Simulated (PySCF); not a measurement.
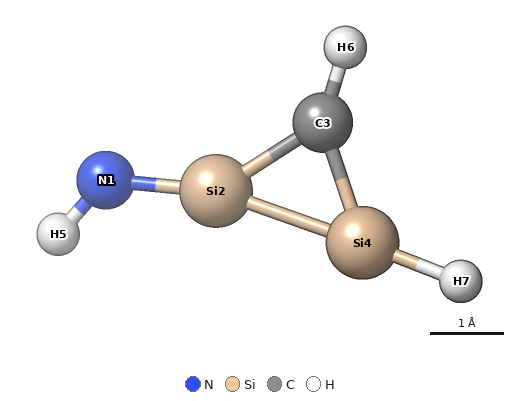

**Figure 1.** The input geometry (ball-and-stick view, seen at an oblique angle; atoms are numbered from 1 in the order of the input). Bond lengths as drawn: C–H 1.08 Å, C–Si 1.75 to 1.79 Å, H–N 1.01 Å, H–Si 1.50 Å, N–Si 1.58 Å and Si–Si 2.21 Å.

# CH₃NSi₂: single-point calculation

System: CH₃NSi₂.
Method: RKS wB97M-V/def2-TZVPP, density fitting (PySCF 2.14.0).

The geometry is a minimum found at another level. The geometry comes from this level: PBE0-D4/def2-TZVP.

Input file:
```python
import json, numpy as np
from pyscf import gto, scf, dft, mp, cc
EV, BOHR = 27.211386245988, 0.529177210903
mol = gto.M(atom="""
N -2.081016 0.991497 -0.074493
Si -0.663012 0.295628 -0.118777
C 0.729206 -0.176112 0.902966
Si 1.211298 -0.724965 -0.685724
H -2.707296 1.141644 -0.848933
H 1.039268 -0.120506 1.940129
H 2.467032 -1.419248 -1.117012
""", basis="def2-tzvpp", charge=0, spin=0, max_memory=4335, verbose=0)
def mean_field(mol, dm=None):
    mf = dft.RKS(mol, xc="wb97m-v").density_fit()
    mf.conv_tol = 1e-9; mf.grids.level = 4
    mf.kernel(dm0=dm)
    if not mf.converged: mf = mf.newton().run(mf.mo_coeff, mf.mo_occ)
    assert mf.converged
    return mf
def d4(mol):
    return 0.0, np.zeros((7, 3))
def energy_and_gradient(mol, dm=None):
    mf = mean_field(mol, dm); e, g = d4(mol)
    return mf, (mf.e_tot + e) * EV, (mf.nuc_grad_method().kernel()[:7] + g) * EV / BOHR
out = {}
mf = mean_field(mol); e = d4(mol)[0]
out.update(energy=(mf.e_tot + e) * EV, converged=True, dispersion=e * EV)
out['s2'] = mf.spin_square()[0]; out['nelec'] = mol.nelec
print(f"Total energy {out['energy']:.6f} eV, <S^2> {out['s2']:.4f}")
json.dump(out, open("out.json", "w"), default=float)
```

Machine: 2 threads of Oxide Virtual Turin-like, 27 GiB of memory available, shared host.

Run as:
```bash
OMP_NUM_THREADS=2 python run.py
```

Output:
```
Total energy -18327.563016 eV, <S^2> 0.0000
```

Results in brief:

```tsv
quantity	value
outcome	converged
total energy	−18327.5630 eV
wall time	5.2 min (CPU time 9.6 min)
peak memory	1 GiB
```
